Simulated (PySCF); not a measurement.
## Electronic structure of C₃H₄Cl₂OSi in real space

Input file:

```
{"job": {"kind": "nmr", "xc": "PBE0", "basis": "pcSseg-1"}, "charge": 0, "multiplicity": 1}
Cl     2.691700    -0.861234    -1.129196
C      1.674926     0.388079    -0.361482
Si     0.162060    -0.415878     0.474036
Cl     0.703237    -1.741128     1.860522
C     -1.455603    -0.561013    -0.491842
C     -1.878375     0.462881     0.250683
O     -0.857561     0.802611     1.116064
H      2.306374     0.904097     0.359836
H      1.393702     1.090294    -1.142677
H     -1.949098    -1.101201    -1.271859
H     -2.785937     1.035163     0.309951
```

Launched as:

```sh
OMP_NUM_THREADS=1 python probes_run.py task.json out
```

Geometry: GFN2-xTB.

Level of theory: PySCF, PBE0/pcSseg-1, SCF density, gas phase, non-relativistic.

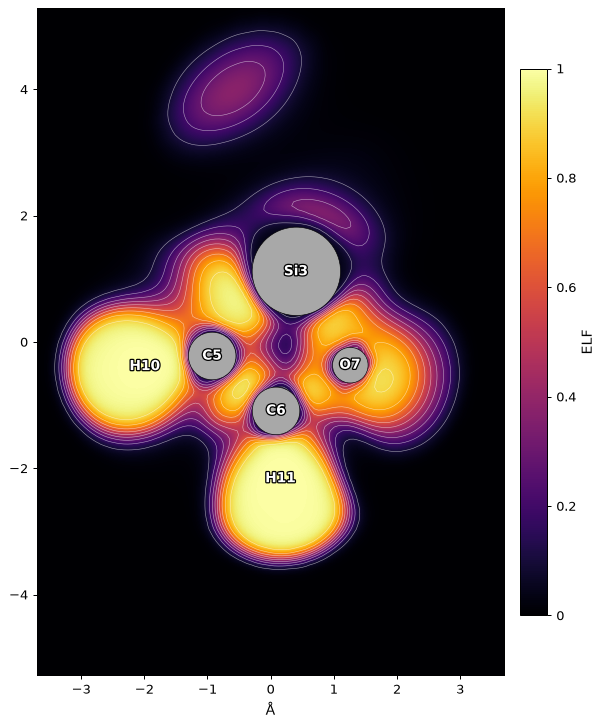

Figure 1. ELF on the plane of atoms Si3, O7 and C6. Grey discs cover the atomic cores.

### Read the bonding off the picture.

Atoms in the plane: Si, C, O and H. C–C (1.33 Å): the ELF peaks at about 0.90 between the atoms; a multiple bond. C–O (1.38 Å): the ELF peaks at about 0.85 between the atoms, as expected for a polar covalent bond. Si–O (1.71 Å): the ELF peaks at about 0.85 between the atoms: a shared but strongly polarised pair. C–Si (1.89 Å): the ELF peaks at about 0.90 between the atoms; a shared electron pair. C–H (1.07 Å): the ELF climbs to about 1 towards the hydrogen, as it does in any bond to H; an ordinary covalent bond to hydrogen. The ELF also peaks beside O7, away from the bonds: lone-pair regions.

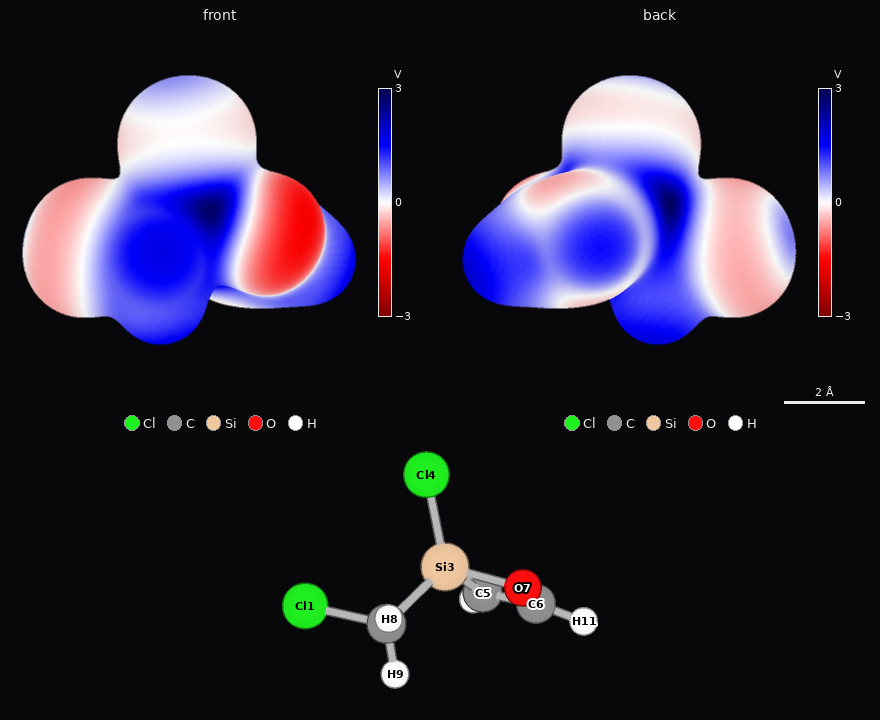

Figure 2. The electrostatic potential painted on the density surface at 0.004 e/bohr³, seen from the front and from behind; red is negative and blue positive. The bare structure is drawn below in the same view.

### Where is the surface potential most negative and most positive?

The most negative region (about −1.5 V) lies over O7, the most positive (about +2.7 V) over Si3. Cl1 shows a σ-hole: about +0.7 V at the tip opposite its bond, against about −0.4 V on its flanks. Cl4 shows a σ-hole: about +0.6 V at the tip opposite its bond, against about −0.1 V on its flanks. O7 is a likely acceptor of a hydrogen bond.

Cost: the PBE0/pcSseg-1 NMR shielding run behind this (11 atoms in its input) needed 36 s (wall time) on one thread of Arm Neoverse V1, with a peak memory of 0.71 GiB. The host was shared with other jobs.
